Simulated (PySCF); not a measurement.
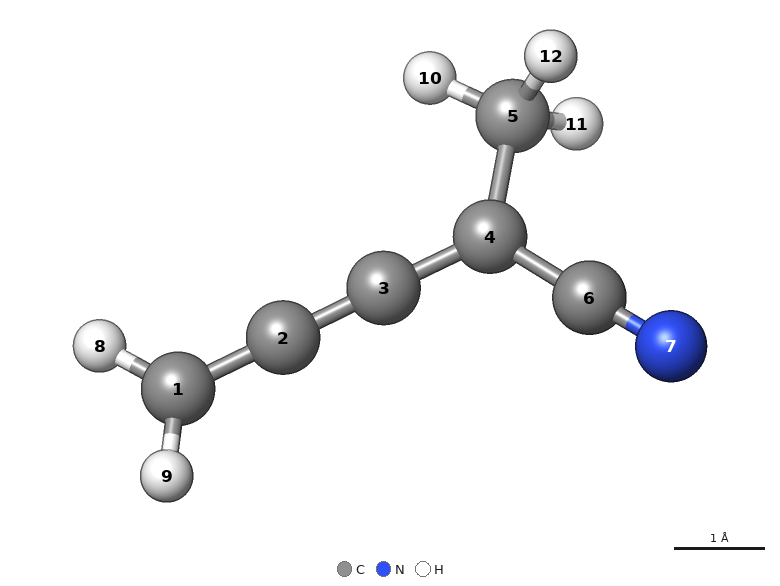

Atoms carry their numbers in the input. The geometry was computed by an optimisation with GFN2-xTB. No frequency run is at hand to confirm it as a minimum.

> What is the geometry at C4?

C4 has 3 neighbours (C3 at 1.32, C5 at 1.50, C6 at 1.41 Å); the arrangement is trigonal planar.

> How are the neighbours of atom 2 arranged?

C2 has 2 neighbours (C1 at 1.31, C3 at 1.25 Å); the arrangement is linear.

> Describe the coordination of atom 5.

C5 has 4 neighbours (C4 at 1.50, H10 at 1.09, H11 at 1.09, H12 at 1.09 Å); the arrangement is tetrahedral.

> Describe the coordination of atom 3.

C3 has 2 neighbours (C2 at 1.25, C4 at 1.32 Å); the arrangement is linear.

Timing: the TDDFT wB97X-D/def2-SVPD run behind this (12 atoms in its input) took 22 s of wall time on one thread of Arm Neoverse V2, with a peak memory of 0.75 GiB. The host was shared with other jobs.
